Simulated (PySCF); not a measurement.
C₃H₆N₂OSi: NMR shielding calculation

C₃H₆N₂OSi, SMILES Cc1nnc([SiH3])o1, computed with GIAO PBE0/pcSseg-1 NMR shielding, non-relativistic, gas phase (PySCF 2.14.0).

The geometry comes from this level: GFN2-xTB. Figures and captions count atoms from 1; the log counts them from 0 in places.

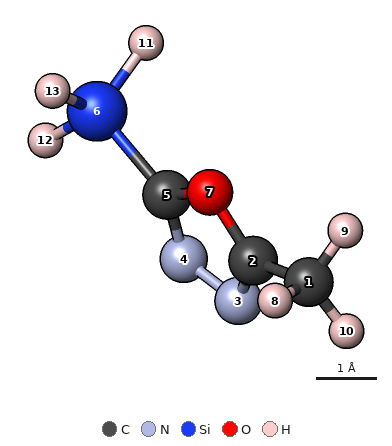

*The structure as given in the input (ball-and-stick view, seen at a tilt; atoms are numbered from 1 in the order of the input).*

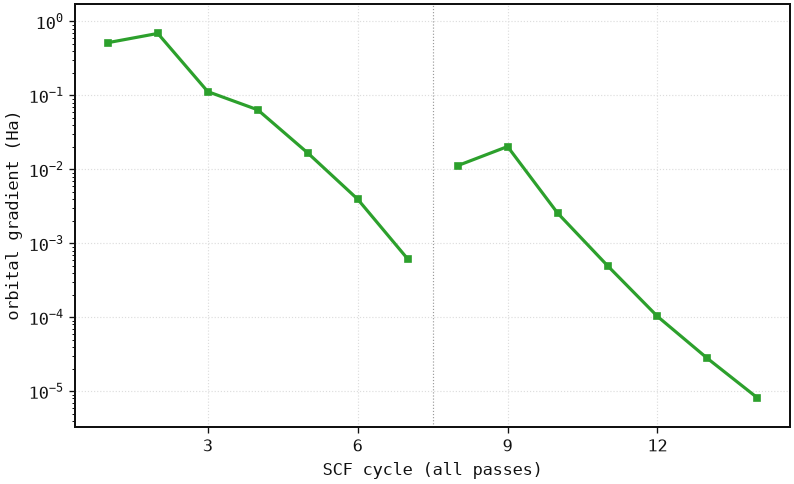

*Convergence of the self-consistent field: orbital gradient against the SCF cycle. The dotted line marks the change from a coarse to the final integration grid.*

The first 7 cycles use a coarse grid, the final grid takes over at cycle 8, and the field converges after 14 cycles in all.

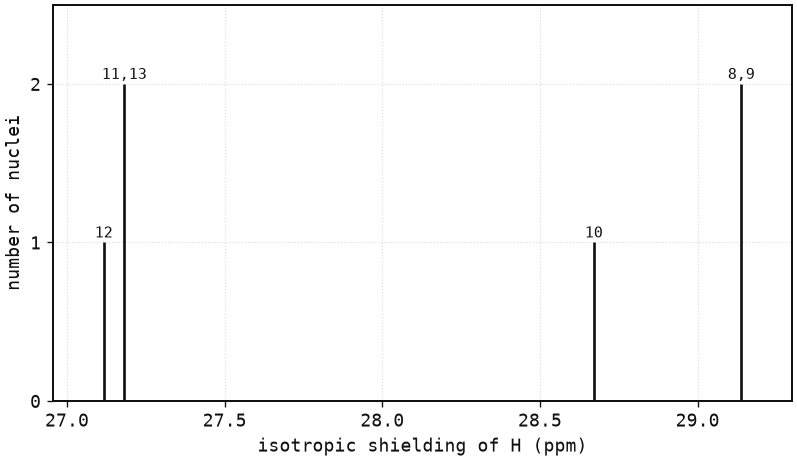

*Isotropic shieldings of the hydrogen nuclei in this fixed geometry, labelled by atom number; shielding grows to the right, so chemical shift grows to the left.*

The least shielded is H12 (27.1 ppm), the most shielded H9 (29.2 ppm).

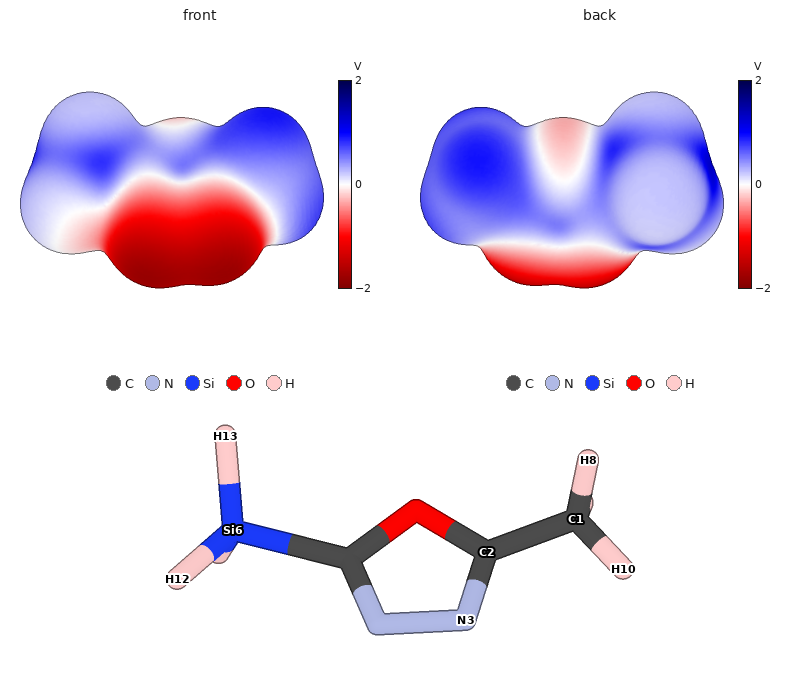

*The electrostatic potential painted on the density surface at 0.001 e/bohr³, seen at a tilt and from behind; red is negative and blue positive. The bare structure is drawn below in the same view.*

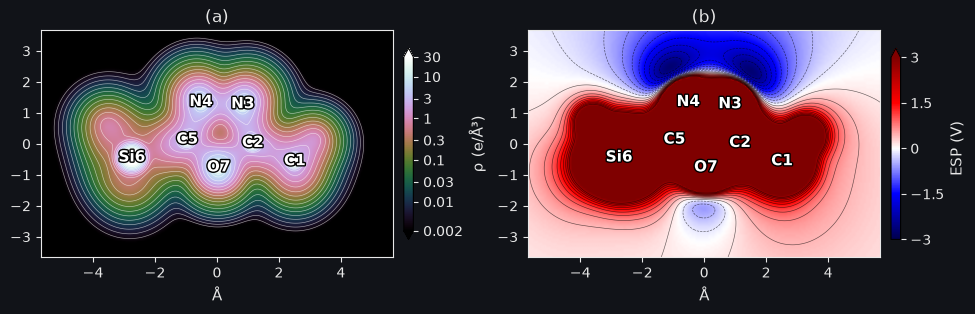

*(a) electron density; (b) electrostatic potential on the plane of atoms N4, C5 and Si6.*

The section cuts through C, N, Si and O sites. C–N (1.29 Å): ρ at the midpoint is about 2.7 e/Å³. C–O (1.35 Å): ρ is about 2.4 e/Å³ halfway, with its minimum of 2 e/Å³ about 0.5 Å from C. C–Si (1.88 Å): ρ is about 0.94 e/Å³ halfway.

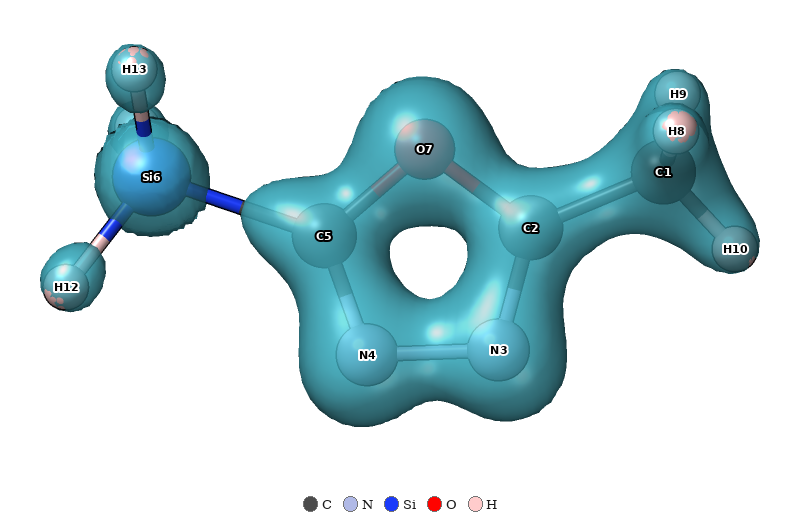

*Isosurface of the total electron density at 1 e/Å³ (cyan), seen face on.*

At this value the surface falls into five separate pieces. On the grid the lowest density along these lines, outside the cores, is 2.7 e/Å³ (C–N, 1.29 Å), 2.5 e/Å³ (N–N, 1.35 Å), 2 e/Å³ (C–O, 1.35 Å) and 1.8 e/Å³ (C–C, 1.48 Å).

The input that produced these results follows, with the program's output.

## Input file
```
{"job": {"kind": "nmr", "xc": "PBE0", "basis": "pcSseg-1", "pop": false}, "charge": 0, "multiplicity": 1}
C     -2.544183     0.100416     0.402526
C     -1.204032    -0.169109    -0.156946
N     -0.914399    -0.827948    -1.230682
N      0.428320    -0.814167    -1.354075
C      0.908239    -0.150753    -0.352552
Si     2.704021     0.198645     0.064889
O     -0.089516     0.292126     0.455053
H     -2.807666     1.146782     0.251250
H     -2.549440    -0.103191     1.471488
H     -3.269666    -0.528784    -0.103018
H      3.072271    -0.674585     1.180798
H      3.488062    -0.068366    -1.132605
H      2.773601     1.599420     0.486146
```

The first line tells a small driver script what to run in PySCF; the rest is the geometry in Å.

Run as:
```bash
OMP_NUM_THREADS=1 python <driver script> task.json out
```

## Output
```
coarse grid: 11816 points
cycle   1  E = -591.5057936989  dE =  1.194e+00  |g| = 5.157e-01  |ddm| = 3.390e+00
cycle   2  E = -591.4690397988  dE =  3.675e-02  |g| = 6.876e-01  |ddm| = 7.806e-01
cycle   3  E = -591.5579867313  dE = -8.895e-02  |g| = 1.125e-01  |ddm| = 4.603e-01
cycle   4  E = -591.5597684183  dE = -1.782e-03  |g| = 6.384e-02  |ddm| = 1.092e-01
cycle   5  E = -591.5605944913  dE = -8.261e-04  |g| = 1.669e-02  |ddm| = 5.307e-02
cycle   6  E = -591.5606443027  dE = -4.981e-05  |g| = 3.955e-03  |ddm| = 1.183e-02
cycle   7  E = -591.5606478481  dE = -3.545e-06  |g| = 6.169e-04  |ddm| = 3.170e-03
final grid: 110976 points
cycle   8  E = -591.6090216070  dE = -1.637e-05  |g| = 1.122e-02  |ddm| = 2.406e-02
cycle   9  E = -591.6089667943  dE =  5.481e-05  |g| = 2.035e-02  |ddm| = 1.825e-02
cycle  10  E = -591.6090436289  dE = -7.683e-05  |g| = 2.571e-03  |ddm| = 1.312e-02
cycle  11  E = -591.6090451458  dE = -1.517e-06  |g| = 4.990e-04  |ddm| = 2.071e-03
cycle  12  E = -591.6090451915  dE = -4.568e-08  |g| = 1.029e-04  |ddm| = 3.749e-04
cycle  13  E = -591.6090451938  dE = -2.296e-09  |g| = 2.784e-05  |ddm| = 9.888e-05
cycle  14  E = -591.6090451939  dE = -1.535e-10  |g| = 8.160e-06  |ddm| = 2.516e-05
converged SCF energy = -591.6090451939

GIAO shielding tensors (ppm)
atom      isotropic    diamagn.    paramagn.     s11        s22        s33       span
  0 C      173.474     246.036     -72.561    162.133    167.939    190.352     28.219
  1 C       13.749     258.842    -245.093    -73.473     32.430     82.290    155.763
  2 N      -80.411     330.324    -410.735   -299.892   -101.458    160.118    460.010
  3 N     -113.614     329.412    -443.026   -364.183   -132.593    155.934    520.118
  4 C       18.747     256.457    -237.711    -70.742     37.844     89.138    159.880
  5 Si     435.305     880.369    -445.064    415.559    437.918    452.438     36.878
  6 O      -17.304     402.216    -419.520   -136.005    -87.417    171.509    307.515
  7 H       29.115      27.628       1.487     25.148     26.726     35.472     10.324
  8 H       29.161      28.278       0.883     24.465     27.857     35.162     10.697
  9 H       28.671      26.868       1.802     23.787     27.521     34.704     10.917
 10 H       27.175      28.549      -1.374     24.121     25.267     32.136      8.015
 11 H       27.116      28.110      -0.994     23.451     25.907     31.991      8.541
 12 H       27.189      28.833      -1.644     23.650     26.017     31.898      8.248
```

## Summary

| quantity | value |
| --- | --- |
| outcome | converged |
| total energy | −591.609045 hartree |
| HOMO | −7.87 eV |
| LUMO | −0.73 eV |
| dipole moment | 3.36 D |
| isotropic shielding, C | 13.7 to 173.5 ppm |
| isotropic shielding, N | −113.6 to −80.4 ppm |
| isotropic shielding, Si | 435.3 ppm |
| isotropic shielding, O | −17.3 ppm |
| isotropic shielding, H | 27.1 to 29.2 ppm |
| hardware | 1 CPU thread, shared host |
| wall time | 27 s |
| peak memory | 0.73 GiB |

## Remarks

Settings noted for this run: PBE0/pcSseg-1.

Hardware: one thread of Intel Xeon Platinum 8488C. The machine was shared with other jobs.
